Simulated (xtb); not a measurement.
**Run report: C$_{2}$H$_{8}$NPSi (charge +1), energy and gradient calculation**

The run: energy and gradient calculation of C$_{2}$H$_{8}$NPSi, charge +1, multiplicity 2. Method and program: GFN2-xTB (xtb 6.7.1).

The geometry is that of the parent species in another charge or spin state. The geometry comes from this level: GFN2-xTB.

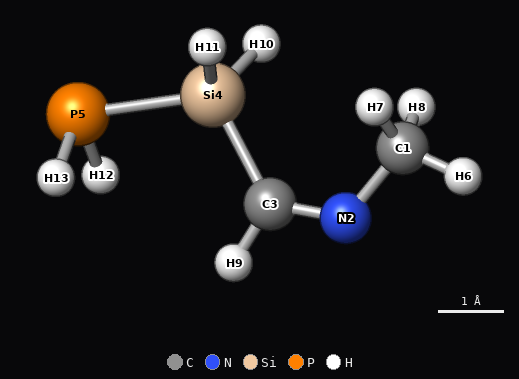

*The structure as given in the input (ball-and-stick view, seen at an oblique angle; atoms are numbered from 1 in the order of the input).*

**Key numbers**

- outcome: converged
- electrons treated: 29
- total energy: −15.019084 hartree
- dispersion energy: −0.007438 hartree
- basis functions: 40
- largest force: 2.752 eV/Å
- hardware: 1 thread of Intel Xeon @ 2.50GHz (Skylake/Cascade Lake), 64 GiB of memory available, shared host
- peak memory: 0.071 GiB

**The input (struc.tmol)**
```
$coord
     -3.080215788618      1.642890098227      2.556515987700  c
     -1.287489305969      2.907759382484      0.972245193859  n
      0.293115419191      1.698939375084     -0.322689633041  c
      0.753528292195     -1.890973343868     -0.561248659014  si
      3.905610365332     -2.861479989692     -3.205183377239  p
     -4.197138414578      3.078477240583      3.520087338647  h
     -2.143459651379      0.448715468292      3.955914874769  h
     -4.334615990144      0.436507837527      1.446547553879  h
      1.545606997331      2.884288984016     -1.446679834707  h
     -1.567622306683     -3.071031719652     -1.516335139661  h
      1.373037207631     -2.931853390573      1.933700051546  h
      3.150078963445     -1.227282631638     -5.100181837752  h
      5.589545314986     -1.114957310790     -2.232711416245  h
$end
```

**File xcontrol**
```
$chrg 1
$spin 1
$end
```

Run as:
```bash
xtb struc.tmol -I xcontrol --grad > struc.out
```

**What the program printed**
```
* xtb version 6.7.1
   ID    Z sym.   atoms
    1    6 c      1, 3
    2    7 n      2
    3   14 si     4
    4   15 p      5
    5    1 h      6-13

           -------------------------------------------------
          |                Calculation Setup                |
           -------------------------------------------------

          program call               : xtb struc.tmol -I xcontrol --grad
          coordinate file            : struc.tmol
          omp threads                :                     1

           -------------------------------------------------
          |                 G F N 2 - x T B                 |
           -------------------------------------------------

      * Hamiltonian:
        H0-scaling (s, p, d)           1.850000    2.230000    2.230000
        zeta-weighting                 0.500000
      * Dispersion:
        s8                             2.700000
        a1                             0.520000
        a2                             5.000000
        s9                             5.000000
      * Repulsion:
        kExp                           1.500000    1.000000
        rExp                           1.000000
      * Coulomb:
        alpha                          2.000000
        third order                    shell-resolved
        anisotropic                    true
        a3                             3.000000
        a5                             4.000000
        cn-shift                       1.200000
        cn-exp                         4.000000
        max-rad                        5.000000

          ...................................................
          :                      SETUP                      :
          :.................................................:
          :  # basis functions                  40          :
          :  # atomic orbitals                  38          :
          :  # shells                           20          :
          :  # electrons                        29          :
          :  max. iterations                   250          :
          :  Hamiltonian                  GFN2-xTB          :
          :  restarted?                      false          :
          :  GBSA solvation                  false          :
          :  PC potential                    false          :
          :  electronic temp.          300.0000000     K    :
          :  accuracy                    1.0000000          :
          :  -> integral cutoff          0.2500000E+02      :
          :  -> integral neglect         0.1000000E-07      :
          :  -> SCF convergence          0.1000000E-05 Eh   :
          :  -> wf. convergence          0.1000000E-03 e    :
          :  Broyden damping             0.4000000          :
          :  net charge                          1          :
          :  unpaired electrons                  1          :
          ...................................................

 iter      E             dE          RMSdq      gap      omega  full diag
   1    -15.0620198 -0.150620E+02  0.567E+00    2.69       0.0  T
   2    -15.1036253 -0.416055E-01  0.486E+00    1.84       1.0  T
   3    -15.1886965 -0.850712E-01  0.226E+00    2.51       1.0  T
   4    -15.1763748  0.123216E-01  0.214E+00    2.27       1.0  T
   5    -15.1855776 -0.920279E-02  0.171E+00    2.53       1.0  T
   6    -15.1965634 -0.109857E-01  0.100E+00    2.44       1.0  T
   7    -15.1991481 -0.258473E-02  0.587E-01    2.39       1.0  T
   8    -15.2013998 -0.225168E-02  0.207E-01    2.39       1.0  T
   9    -15.2013442  0.555465E-04  0.182E-01    2.40       1.0  T
  10    -15.2015045 -0.160301E-03  0.758E-02    2.41       1.0  T
  11    -15.2015247 -0.201940E-04  0.378E-02    2.41       1.0  T
  12    -15.2015283 -0.359044E-05  0.202E-02    2.41       1.4  T
  13    -15.2015306 -0.228599E-05  0.501E-03    2.41       5.5  T
  14    -15.2015307 -0.583801E-07  0.200E-03    2.41      13.9  T
  15    -15.2015307 -0.187005E-07  0.893E-04    2.41      31.0  T
  16    -15.2015307 -0.292539E-09  0.767E-04    2.41      36.2  T

   *** convergence criteria satisfied after 16 iterations ***

         #    Occupation            Energy/Eh            Energy/eV
      -------------------------------------------------------------
         1        2.0000           -0.9444572             -25.7000
       ...           ...                  ...                  ...
         9        2.0000           -0.6413785             -17.4528
        10        2.0000           -0.6353335             -17.2883
        11        2.0000           -0.6283675             -17.0988
        12        2.0000           -0.6157126             -16.7544
        13        2.0000           -0.6109159             -16.6239
        14        1.9995           -0.5740486             -15.6207
        15        1.0005           -0.5596635             -15.2292 (HOMO)
        16                         -0.4711783             -12.8214 (LUMO)
        17                         -0.3906348             -10.6297
        18                         -0.3785624             -10.3012
        19                         -0.3719907             -10.1224
        20                         -0.3369355              -9.1685
       ...                                ...                  ...
        38                          0.8278036              22.5257
      -------------------------------------------------------------
                  HL-Gap            0.0884852 Eh            2.4078 eV
             Fermi-level           -0.5411385 Eh          -14.7251 eV

 SCC (total)                   0 d,  0 h,  0 min,  0.013 sec
 SCC setup                      ...        0 min,  0.000 sec (  0.746%)
 Dispersion                     ...        0 min,  0.000 sec (  0.455%)
 classical contributions        ...        0 min,  0.000 sec (  0.173%)
 integral evaluation            ...        0 min,  0.002 sec ( 12.373%)
 iterations                     ...        0 min,  0.008 sec ( 58.505%)
 molecular gradient             ...        0 min,  0.003 sec ( 26.692%)
 printout                       ...        0 min,  0.000 sec (  0.980%)

         :::::::::::::::::::::::::::::::::::::::::::::::::::::
         ::                     SUMMARY                     ::
         :::::::::::::::::::::::::::::::::::::::::::::::::::::
         :: total energy             -15.019083555256 Eh    ::
         :: gradient norm              0.078174855927 Eh/a0 ::
         :: HOMO-LUMO gap              2.407804004784 eV    ::
         ::.................................................::
         :: SCC energy               -15.201523270107 Eh    ::
         :: -> isotropic ES            0.100805949310 Eh    ::
         :: -> anisotropic ES         -0.007672224665 Eh    ::
         :: -> anisotropic XC          0.012359608862 Eh    ::
         :: -> dispersion             -0.007438403079 Eh    ::
         :: repulsion energy           0.182439714851 Eh    ::
         :: add. restraining           0.000000000000 Eh    ::
         :: total charge               1.000000000000 e     ::
         :::::::::::::::::::::::::::::::::::::::::::::::::::::

           -------------------------------------------------
          |                Property Printout                |
           -------------------------------------------------

    * Orbital Energies and Occupations

         #    Occupation            Energy/Eh            Energy/eV
      -------------------------------------------------------------
         1        2.0000           -0.9444572             -25.7000
       ...           ...                  ...                  ...
         3        2.0000           -0.8148154             -22.1723
         4        2.0000           -0.8004670             -21.7818
         5        2.0000           -0.7324699             -19.9315
         6        2.0000           -0.7076074             -19.2550
         7        2.0000           -0.7029015             -19.1269
         8        2.0000           -0.6801529             -18.5079
         9        2.0000           -0.6413785             -17.4528
        10        2.0000           -0.6353335             -17.2883
        11        2.0000           -0.6283675             -17.0988
        12        2.0000           -0.6157126             -16.7544
        13        2.0000           -0.6109159             -16.6239
        14        1.9995           -0.5740486             -15.6207
        15        1.0005           -0.5596635             -15.2292 (HOMO)
        16                         -0.4711783             -12.8214 (LUMO)
        17                         -0.3906348             -10.6297
        18                         -0.3785624             -10.3012
        19                         -0.3719907             -10.1224
        20                         -0.3369355              -9.1685
        21                         -0.3247594              -8.8372
        22                         -0.2617560              -7.1227
        23                         -0.2460921              -6.6965
        24                         -0.1873632              -5.0984
        25                         -0.1079032              -2.9362
        26                         -0.0933754              -2.5409
       ...                                ...                  ...
        38                          0.8278036              22.5257
      -------------------------------------------------------------
                  HL-Gap            0.0884852 Eh            2.4078 eV
             Fermi-level           -0.5411385 Eh          -14.7251 eV

     #   Z          covCN         q      C6AA      α(0)
     1   6 c        3.714    -0.077    22.100     6.717
     2   7 n        1.824    -0.026    22.447     7.020
     3   6 c        2.739    -0.026    28.633     8.761
     4  14 si       3.640     0.487    97.924    18.978
     5  15 p        2.883     0.056   157.874    22.578
     6   1 h        0.925     0.129     1.543     1.942
     7   1 h        0.924     0.105     1.742     2.064
     8   1 h        0.924     0.107     1.727     2.055
     9   1 h        0.925     0.114     1.663     2.016
    10   1 h        0.917    -0.011     3.249     2.819
    11   1 h        0.917    -0.011     3.251     2.820
    12   1 h        0.977     0.076     2.014     2.218
    13   1 h        0.977     0.076     2.013     2.217

 Mol. C6AA /au·bohr⁶  :       2360.350080
 Mol. C8AA /au·bohr⁸  :      85374.521367
 Mol. α(0) /au        :         82.206563

Wiberg/Mayer (AO) data.
largest (>0.10) Wiberg bond orders for each atom

 ---------------------------------------------------------------------------
     #   Z sym  total        # sym  WBO       # sym  WBO       # sym  WBO
 ---------------------------------------------------------------------------
     1   6 c    3.934 --     2 n    1.052     6 h    0.951     7 h    0.935
                             8 h    0.934
     2   7 n    3.399 --     3 c    2.045     1 c    1.052     5 p    0.171
     3   6 c    3.918 --     2 n    2.045     9 h    0.937     4 si   0.702
     4  14 si   3.539 --     5 p    0.895    10 h    0.876    11 h    0.876
                             3 c    0.702
     5  15 p    3.149 --    12 h    0.953    13 h    0.953     4 si   0.895
                             2 n    0.171
     6   1 h    0.975 --     1 c    0.951
     7   1 h    0.989 --     1 c    0.935
     8   1 h    0.983 --     1 c    0.934
     9   1 h    0.987 --     3 c    0.937
    10   1 h    1.000 --     4 si   0.876
    11   1 h    1.000 --     4 si   0.876
    12   1 h    0.994 --     5 p    0.953
    13   1 h    0.994 --     5 p    0.953
 ---------------------------------------------------------------------------

Topologies differ in total number of bonds
Writing topology from bond orders to xtbtopo.mol

molecular dipole:
                 x           y           z       tot (Debye)
 q only:        0.462      -0.621      -0.370
   full:        0.695      -0.455      -0.574       2.567
molecular quadrupole (traceless):
                xx          xy          yy          xz          yz          zz
 q only:        3.410      -4.626      -3.401      -9.313       3.751      -0.009
  q+dip:        4.467      -3.312      -5.605      -9.319       2.765       1.138
   full:        4.644      -3.419      -5.931      -9.370       2.876       1.287

           -------------------------------------------------
          | TOTAL ENERGY              -15.019083555256 Eh   |
          | GRADIENT NORM               0.078174855927 Eh/α |
          | HOMO-LUMO GAP               2.407804004784 eV   |
           -------------------------------------------------

------------------------------------------------------------------------
------------------------------------------------------------------------
 total:
 *  cpu-time:     0 d,  0 h,  0 min,  0.023 sec
 * ratio c/w:     1.000 speedup
 SCF:
 *  cpu-time:     0 d,  0 h,  0 min,  0.013 sec
 * ratio c/w:     1.000 speedup
```

**Standard error**
```
normal termination of xtb
```

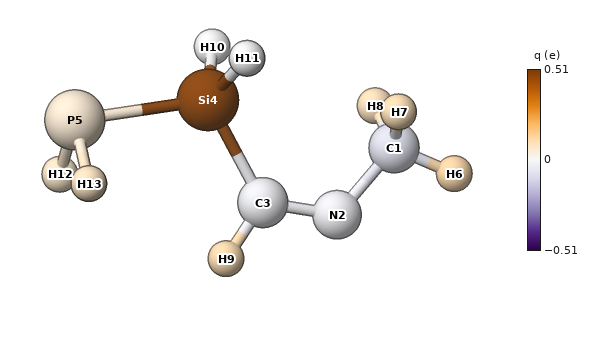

*Mulliken charges, as the colour of each atom (ball-and-stick view, seen at a tilt; atoms are numbered from 1 in the order of the input).*

By element: C −0.08 to −0.03, N −0.03, Si +0.49, P +0.06 and H −0.01 to +0.13 e.
